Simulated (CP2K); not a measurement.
# C2H2FO+ (SMILES [O+]#CCF) at PBE0-D3(BJ)/TZVP-MOLOPT-PBE-GTH (core potential, admm exchange OPTX, admm type typed, ngrids 4)

Aim: the energy difference between two shapes of C2H2FO+ at PBE0-D3(BJ)/TZVP-MOLOPT-PBE-GTH (core potential, admm exchange OPTX, admm type typed, ngrids 4), from 2 runs. 

Program for the calculation: CP2K 2026.2.

2 further runs of the same task are left out: 2 set aside as unsound or not needed.

## 1. The system as given

C2H2FO+ has 6 atoms, charge +1, and is taken as a singlet. SMILES: `[O+]#CCF`. The shape is that of a GFN2-xTB optimisation.

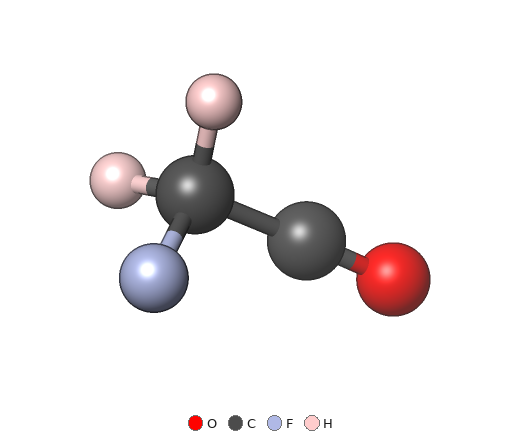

The structure, seen from a chosen angle (oxygen red, carbon dark grey, fluorine light blue, hydrogen pink).

## 2. The charge distribution at PBE0-D3(BJ)/TZVP-MOLOPT-PBE-GTH (core potential, admm exchange OPTX, admm type typed, ngrids 4)

File molecule.xyz:

```xyz
6

O     -1.265800    -1.593990     0.417170
C     -0.611290    -0.722430     0.216160
C      0.249990     0.369390    -0.063400
F      1.209080     0.002270    -0.941840
H      0.742170     0.725860     0.870880
H     -0.324150     1.218910    -0.498970
```

File qs.inp:

```
&GLOBAL
  PROJECT qs
  RUN_TYPE ENERGY_FORCE
  PRINT_LEVEL MEDIUM
&END GLOBAL

&FORCE_EVAL
  METHOD Quickstep
  &DFT
    BASIS_SET_FILE_NAME BASIS_MOLOPT_UZH
    BASIS_SET_FILE_NAME BASIS_ADMM
    POTENTIAL_FILE_NAME GTH_POTENTIALS
    CHARGE 1
    &QS
      METHOD GPW
      EPS_DEFAULT 1.0E-10
    &END QS
    &MGRID
      CUTOFF 350
      REL_CUTOFF 50
      NGRIDS 4
    &END MGRID
    &POISSON
      PERIODIC NONE
      POISSON_SOLVER MULTIPOLE
    &END POISSON
    ! SCF settings
    &SCF
      SCF_GUESS ATOMIC
      EPS_SCF 1.0E-06
      MAX_SCF 30
      &OT
        MINIMIZER DIIS
        PRECONDITIONER FULL_SINGLE_INVERSE
      &END OT
      &OUTER_SCF
        EPS_SCF 1.0E-06
        MAX_SCF 5
      &END OUTER_SCF
    &END SCF
    &XC
      &XC_FUNCTIONAL
        &HYB_GGA_XC_PBEH
        &END HYB_GGA_XC_PBEH
      &END XC_FUNCTIONAL
      ! exact exchange
      &HF
        FRACTION 0.25
        &SCREENING
          EPS_SCHWARZ 1.0E-09
        &END SCREENING
        &MEMORY
          MAX_MEMORY 1050
        &END MEMORY
      &END HF
      &VDW_POTENTIAL
        POTENTIAL_TYPE PAIR_POTENTIAL
        &PAIR_POTENTIAL
          TYPE DFTD3(BJ)
          PARAMETER_FILE_NAME dftd3.dat
          REFERENCE_FUNCTIONAL PBE0
          R_CUTOFF 15
        &END PAIR_POTENTIAL
      &END VDW_POTENTIAL
    &END XC
    &AUXILIARY_DENSITY_MATRIX_METHOD
      METHOD BASIS_PROJECTION
      ADMM_PURIFICATION_METHOD NONE
      EXCH_CORRECTION_FUNC OPTX
    &END AUXILIARY_DENSITY_MATRIX_METHOD
    &LOCALIZE
      METHOD JACOBI
      OPERATOR BERRY
      EPS_LOCALIZATION 1.0E-5
      ! extra output
      &PRINT
        &WANNIER_CENTERS
          IONS+CENTERS T
          FILENAME =centres.xyz
        &END WANNIER_CENTERS
        &WANNIER_SPREADS
          FILENAME =spreads.txt
        &END WANNIER_SPREADS
      &END PRINT
    &END LOCALIZE
    ! extra output
    &PRINT
      &MOMENTS
        PERIODIC F
        REFERENCE COM
        MAX_MOMENT 1
      &END MOMENTS
      &MO_CUBES
        NLUMO 5
        NHOMO -1
        WRITE_CUBE F
      &END MO_CUBES
      &HIRSHFELD ON
        SHAPE_FUNCTION DENSITY
      &END HIRSHFELD
      &VORONOI ON
        FILENAME =voronoi.txt
      &END VORONOI
      &KINETIC_ENERGY ON
      &END KINETIC_ENERGY
    &END PRINT
  &END DFT
  ! structure
  &SUBSYS
    &CELL
      ABC 9.5 9.8 8.8
      PERIODIC NONE
    &END CELL
    &TOPOLOGY
      COORD_FILE_NAME molecule.xyz
      COORD_FILE_FORMAT XYZ
      &CENTER_COORDINATES
      &END CENTER_COORDINATES
    &END TOPOLOGY
    &KIND O
      BASIS_SET ORB TZVP-MOLOPT-PBE-GTH-q6
      BASIS_SET AUX_FIT pFIT3
      POTENTIAL GTH-PADE-q6
    &END KIND
    &KIND C
      BASIS_SET ORB TZVP-MOLOPT-PBE-GTH-q4
      BASIS_SET AUX_FIT pFIT3
      POTENTIAL GTH-PADE-q4
    &END KIND
    &KIND F
      BASIS_SET ORB TZVP-MOLOPT-PBE-GTH-q7
      BASIS_SET AUX_FIT pFIT3
      POTENTIAL GTH-PADE-q7
    &END KIND
    &KIND H
      BASIS_SET ORB TZVP-MOLOPT-PBE-GTH-q1
      BASIS_SET AUX_FIT pFIT3
      POTENTIAL GTH-PADE-q1
    &END KIND
  &END SUBSYS
  &PRINT
    &FORCES ON
    &END FORCES
  &END PRINT
&END FORCE_EVAL
```

Command:

```sh
$ OMP_NUM_THREADS=1 cp2k.psmp -i qs.inp -o qs.out
```

The program printed:

```text
CP2K| version string:                                       CP2K version 2026.2
[...]
 GLOBAL| Method name                                                        CP2K
[...]
 GLOBAL| Run type                                                   ENERGY_FORCE
[...]
 DFT| Spin restricted Kohn-Sham (RKS) calculation                            RKS
 DFT| Multiplicity                                                             1
[...]
 DFT| Charge                                                                   1
[...]
 FUNCTIONAL| HYB_GGA_XC_PBEH:
[...]
 QS| Method:                                                                 GPW
[...]
 QS| Density cutoff [a.u.]:                                                175.0
[...]
 QS| Relative density cutoff [a.u.]:                                        25.0
[...]
                             - Atoms:                                          6
[...]
                             - Spherical basis functions:                     80
[...]
 Number of electrons:                                                         22
[...]
     1 OT DIIS     0.80E-01    2.1     0.16505594       -50.0508071814 -5.01E+01
[...]
     6 OT DIIS     0.80E-01    1.3     0.00000045       -52.6102048174 -1.77E-10
  *** SCF run converged in     6 steps ***
[...]
  Overlap energy of the core charge distribution:               0.00001216156101
  Self energy of the core charge distribution:               -132.96528376970247
  Core Hamiltonian energy:                                     38.58599350251303
  Hartree energy:                                              53.74067362703357
  Exchange-correlation energy:                                 -9.20860319931178
  Hartree-Fock Exchange energy:                                -2.76074012552881
  Dispersion energy:                                           -0.00225701393490
  Total energy:                                               -52.61020481737036
[...]
                     Mulliken Population Analysis
 #  Atom  Element  Kind  Atomic population                           Net charge
       1     O        1          6.034056                             -0.034056
       2     C        2          3.330808                              0.669192
       3     C        2          3.879133                              0.120867
       4     F        3          7.177905                             -0.177905
       5     H        4          0.789227                              0.210773
       6     H        4          0.788870                              0.211130
 # Total charge                             22.000000                  1.000000
[...]
  Dipole moment [Debye]
    X= -0.1904930E+01 Y=  0.1807865E+01 Z=  0.2129930E+01  Total=      3.3813805
[...]
 HOMO - LUMO gap [eV] :    7.561438
[...]
 ENERGY| Total FORCE_EVAL ( QS ) energy [hartree]            -52.610204817397729
 FORCES| Atomic forces [hartree/bohr]
 FORCES|   Atom     x               y               z               |f|
 FORCES|      1  9.30346265E-03  1.58405437E-02 -3.75442293E-03   1.87502783E-02
 FORCES|      2 -1.84063625E-02 -2.82761875E-02  4.39146483E-03   3.40238434E-02
 FORCES|      3  2.62019413E-02  3.94013863E-02 -5.78746300E-03   4.76708055E-02
 FORCES|      4 -4.72460853E-03 -1.10783341E-02  4.61426095E-03   1.28973958E-02
 FORCES|      5 -1.10586346E-02 -5.70836214E-03 -5.01224497E-03   1.34164599E-02
 FORCES|      6 -8.65927170E-04 -1.04187619E-02  8.20512458E-03   1.32900150E-02
 FORCES| Sum     4.49871211E-04 -2.39715698E-04  2.65671946E-03
 FORCES| Total atomic force                                       2.70518133E-03
[...]
```

It also wrote centres.xyz:

```text
17
 Particles+Wannier centers. Iteration:1_0
  O         3.5125600000        3.4935500000        4.8526500000
  C         4.1670700000        4.3651100000        4.6516400000
  C         5.0283500000        5.4569300000        4.3720800000
  F         5.9874400000        5.0898100000        3.4936400000
  H         5.5205300000        5.8134000000        5.3063600000
  H         4.4542100000        6.3064500000        3.9365100000
  X         3.3407553054        3.2670151797       -3.8928554359
  X        -3.3169298953       -4.5722049165        3.6055306994
  X        -3.8834173354       -4.6030736049        3.8167300039
  X         3.9504509906        3.6589222020       -3.9250342662
  X         4.5500887736        4.8458058648       -4.2750087300
  X         3.6795347107        3.7796310617       -4.2787321339
  X         3.5985110872        3.9617491801       -3.8553495504
  X        -4.2143457546       -4.1783412009       -3.8326544480
  X         4.6268422815       -3.8685079539        4.1206208809
  X        -3.5048416625        4.8240192508        3.5306125444
  X        -3.6204479200       -4.6230147385        3.2605489139
```

It took 51 s on 1 thread of Arm Neoverse V2, shared host; peak memory 0.72 GiB.

Atomic charges (e):

```tsv
atom	Mulliken	Hirshfeld
O1	-0.034	+0.124
C2	+0.669	+0.472
C3	+0.121	+0.124
F4	-0.178	-0.029
H5	+0.211	+0.154
H6	+0.211	+0.154
```

## 3. The distorted shape at the same level

File molecule.xyz:

```xyz
6

O     -1.169424    -1.466956     0.392947
C     -0.719610    -0.779218     0.144716
C      0.361849     0.383541     0.007006
F      1.184914     0.044119    -0.972867
H      0.751989     0.701208     0.759786
H     -0.324057     1.155527    -0.537365
```

File molecule.inp:

```
&GLOBAL
  PROJECT molecule
  RUN_TYPE ENERGY_FORCE
  PRINT_LEVEL MEDIUM
&END GLOBAL

&FORCE_EVAL
  METHOD QUICKSTEP
  &DFT
    BASIS_SET_FILE_NAME BASIS_MOLOPT_UZH
    BASIS_SET_FILE_NAME BASIS_ADMM
    POTENTIAL_FILE_NAME GTH_POTENTIALS
    CHARGE 1
    &QS
      METHOD GPW
      EPS_DEFAULT 1.0E-10
    &END QS
    &MGRID
      CUTOFF 350
      REL_CUTOFF 50
      NGRIDS 4
    &END MGRID
    &POISSON
      PERIODIC NONE
      POISSON_SOLVER MULTIPOLE
    &END POISSON
    &SCF
      SCF_GUESS ATOMIC
      EPS_SCF 1.0E-06
      MAX_SCF 30
      &OT
        MINIMIZER DIIS
        PRECONDITIONER FULL_SINGLE_INVERSE
      &END OT
      &OUTER_SCF
        EPS_SCF 1.0E-06
        MAX_SCF 5
      &END OUTER_SCF
    &END SCF
    &XC
      &XC_FUNCTIONAL
        &HYB_GGA_XC_PBEH
        &END HYB_GGA_XC_PBEH
      &END XC_FUNCTIONAL
      # exact exchange
      &HF
        FRACTION 0.25
        &SCREENING
          EPS_SCHWARZ 1.0E-09
        &END SCREENING
        &MEMORY
          MAX_MEMORY 1050
        &END MEMORY
      &END HF
      &VDW_POTENTIAL
        POTENTIAL_TYPE PAIR_POTENTIAL
        &PAIR_POTENTIAL
          TYPE DFTD3(BJ)
          PARAMETER_FILE_NAME dftd3.dat
          REFERENCE_FUNCTIONAL PBE0
          R_CUTOFF 15
        &END PAIR_POTENTIAL
      &END VDW_POTENTIAL
    &END XC
    &AUXILIARY_DENSITY_MATRIX_METHOD
      METHOD BASIS_PROJECTION
      ADMM_PURIFICATION_METHOD NONE
      EXCH_CORRECTION_FUNC OPTX
    &END AUXILIARY_DENSITY_MATRIX_METHOD
    &LOCALIZE
      METHOD JACOBI
      OPERATOR BERRY
      EPS_LOCALIZATION 1.0E-5
      &PRINT
        &WANNIER_CENTERS
          IONS+CENTERS T
          FILENAME =centres.xyz
        &END WANNIER_CENTERS
        &WANNIER_SPREADS
          FILENAME =spreads.txt
        &END WANNIER_SPREADS
      &END PRINT
    &END LOCALIZE
    # extra output
    &PRINT
      &MOMENTS
        PERIODIC F
        REFERENCE COM
        MAX_MOMENT 1
      &END MOMENTS
      &MO_CUBES
        NLUMO 5
        NHOMO -1
        WRITE_CUBE F
      &END MO_CUBES
      &HIRSHFELD ON
        SHAPE_FUNCTION DENSITY
      &END HIRSHFELD
      &VORONOI ON
        FILENAME =voronoi.txt
      &END VORONOI
      &KINETIC_ENERGY ON
      &END KINETIC_ENERGY
    &END PRINT
  &END DFT
  &SUBSYS
    &CELL
      ABC 9.4 9.6 8.7
      PERIODIC NONE
    &END CELL
    &TOPOLOGY
      COORD_FILE_NAME molecule.xyz
      COORD_FILE_FORMAT XYZ
      &CENTER_COORDINATES
      &END CENTER_COORDINATES
    &END TOPOLOGY
    &KIND O
      BASIS_SET ORB TZVP-MOLOPT-PBE-GTH-q6
      BASIS_SET AUX_FIT pFIT3
      POTENTIAL GTH-PADE-q6
    &END KIND
    &KIND C
      BASIS_SET ORB TZVP-MOLOPT-PBE-GTH-q4
      BASIS_SET AUX_FIT pFIT3
      POTENTIAL GTH-PADE-q4
    &END KIND
    &KIND F
      BASIS_SET ORB TZVP-MOLOPT-PBE-GTH-q7
      BASIS_SET AUX_FIT pFIT3
      POTENTIAL GTH-PADE-q7
    &END KIND
    &KIND H
      BASIS_SET ORB TZVP-MOLOPT-PBE-GTH-q1
      BASIS_SET AUX_FIT pFIT3
      POTENTIAL GTH-PADE-q1
    &END KIND
  &END SUBSYS
  &PRINT
    &FORCES ON
    &END FORCES
  &END PRINT
&END FORCE_EVAL
```

Command:

```sh
$ OMP_NUM_THREADS=1 cp2k.psmp -i molecule.inp -o molecule.out
```

The program printed:

```text
CP2K| version string:                                       CP2K version 2026.2
[...]
 GLOBAL| Method name                                                        CP2K
[...]
 GLOBAL| Run type                                                   ENERGY_FORCE
[...]
 DFT| Spin restricted Kohn-Sham (RKS) calculation                            RKS
 DFT| Multiplicity                                                             1
[...]
 DFT| Charge                                                                   1
[...]
 FUNCTIONAL| HYB_GGA_XC_PBEH:
[...]
 QS| Method:                                                                 GPW
[...]
 QS| Density cutoff [a.u.]:                                                175.0
[...]
 QS| Relative density cutoff [a.u.]:                                        25.0
[...]
                             - Atoms:                                          6
[...]
                             - Spherical basis functions:                     80
[...]
 Number of electrons:                                                         22
[...]
     1 OT DIIS     0.80E-01    2.1     0.18635329       -49.3857677181 -4.94E+01
[...]
     4 OT DIIS     0.80E-01    1.3     0.00000068       -52.2787843924 -2.49E-10
  *** SCF run converged in     4 steps ***
[...]
  Overlap energy of the core charge distribution:               0.00225814941013
  Self energy of the core charge distribution:               -132.96528376970247
  Core Hamiltonian energy:                                     40.37787851658901
  Hartree energy:                                              52.65194508933446
  Exchange-correlation energy:                                 -9.47967416948188
  Hartree-Fock Exchange energy:                                -2.86361837222086
  Dispersion energy:                                           -0.00228983634505
  Total energy:                                               -52.27878439241666
[...]
                     Mulliken Population Analysis
 #  Atom  Element  Kind  Atomic population                           Net charge
       1     O        1          6.131812                             -0.131812
       2     C        2          3.204458                              0.795542
       3     C        2          3.872863                              0.127137
       4     F        3          7.173291                             -0.173291
       5     H        4          0.792301                              0.207699
       6     H        4          0.825275                              0.174725
 # Total charge                             22.000000                  1.000000
[...]
  Dipole moment [Debye]
    X= -0.2431639E+01 Y=  0.8442876E+00 Z=  0.2046276E+01  Total=      3.2883024
[...]
 HOMO - LUMO gap [eV] :    9.493066
[...]
 ENERGY| Total FORCE_EVAL ( QS ) energy [hartree]            -52.278784392469852
 FORCES| Atomic forces [hartree/bohr]
 FORCES|   Atom     x               y               z               |f|
 FORCES|      1 -8.61339123E-01 -1.28820932E+00  4.47382404E-01   1.61292881E+00
 FORCES|      2  9.00427938E-01  1.30053006E+00 -4.24370875E-01   1.63775442E+00
 FORCES|      3 -1.63827498E-01 -3.76202939E-02 -2.44703707E-01   2.96874788E-01
 FORCES|      4  2.04463073E-02 -1.75602355E-02  2.33872031E-03   2.70533356E-02
 FORCES|      5  8.28915468E-02  5.61930053E-02  1.83937012E-01   2.09431341E-01
 FORCES|      6  2.17277989E-02 -1.26900012E-02  3.42510405E-02   4.25002018E-02
 FORCES| Sum     3.26969842E-04  6.43214781E-04 -1.16540537E-03
 FORCES| Total atomic force                                       1.37069479E-03
[...]
```

It also wrote centres.xyz:

```text
17
 Particles+Wannier centers. Iteration:1_0
  O         3.5228310000        3.4887585000        4.8494875000
  C         3.9726450000        4.1764965000        4.6012565000
  C         5.0541040000        5.3392555000        4.4635465000
  F         5.8771690000        4.9998335000        3.4836735000
  H         5.4442440000        5.6569225000        5.2163265000
  H         4.3681980000        6.1112415000        3.9191755000
  X         3.5580827386        3.8935366892       -3.7701697704
  X        -3.3142401735       -4.4703213793        3.5722550365
  X         4.4159159819        4.6621337031       -4.1700934223
  X         3.9037880977        3.6227425397       -3.8788100550
  X         3.5933028723        3.7186523865       -4.1989093931
  X         3.3585258734        3.2355790503       -3.7586371242
  X        -4.1000221418       -4.0908339285       -3.7085334906
  X        -3.8305673344       -4.4988496104        3.8439527107
  X         4.6064635843       -3.7826798594        4.1592456806
  X        -3.5148669224        4.7358154242        3.5155575431
  X        -3.6542183500       -4.5060103769        3.2637965017
```

It also wrote spreads.txt:

```text
11
1_0
     1      1.48901685      1.44187613
     2      1.42467111      1.38007852
     3      2.30558059      2.19431913
     4      1.47165874      1.42538280
     5      1.53027346      1.47833536
     6      1.32086365      1.28348635
     7      1.87726041      1.80259577
     8      1.53431457      1.48150037
     9      2.46009064      2.33369615
    10      1.38741508      1.34602267
    11      1.30202644      1.26378034
 Total    18.1031715272   17.4310735906
```

Run time: 49 s. Hardware: 1 thread of Arm Neoverse V2, shared host; peak memory 0.72 GiB.

Atomic charges (e):

```tsv
atom	Mulliken	Hirshfeld
O1	-0.132	+0.120
C2	+0.796	+0.499
C3	+0.127	+0.161
F4	-0.173	-0.029
H5	+0.208	+0.124
H6	+0.175	+0.126
```

## 4. Results

At PBE0-D3(BJ)/TZVP-MOLOPT-PBE-GTH (core potential, admm exchange OPTX, admm type typed, ngrids 4):

| quantity | value |
| --- | --- |
| first shape: total energy | -52.61020 Eh |
| first shape: HOMO energy | -17.38 eV |
| first shape: LUMO energy | -9.82 eV |
| first shape: HOMO–LUMO gap | 7.56 eV |
| first shape: dispersion energy | -5.93 kJ/mol |
| first shape: largest force on an atom | 2.451 eV/Å |
| distorted shape: total energy | -52.27878 Eh |
| distorted shape: HOMO energy | -16.84 eV |
| distorted shape: LUMO energy | -7.35 eV |
| distorted shape: HOMO–LUMO gap | 9.49 eV |
| distorted shape: dispersion energy | -6.01 kJ/mol |
| distorted shape: largest force on an atom | 84.217 eV/Å |
| energy change with the atoms displaced | 9.018 eV |

In words: With the atoms displaced the energy rises by 9.02 eV (870 kJ/mol). The first shape isn't relaxed at this level, so the change isn't measured from a minimum. The largest force (first shape) is 2.45 eV/Å: the shape isn't a stationary point for this species at this level.
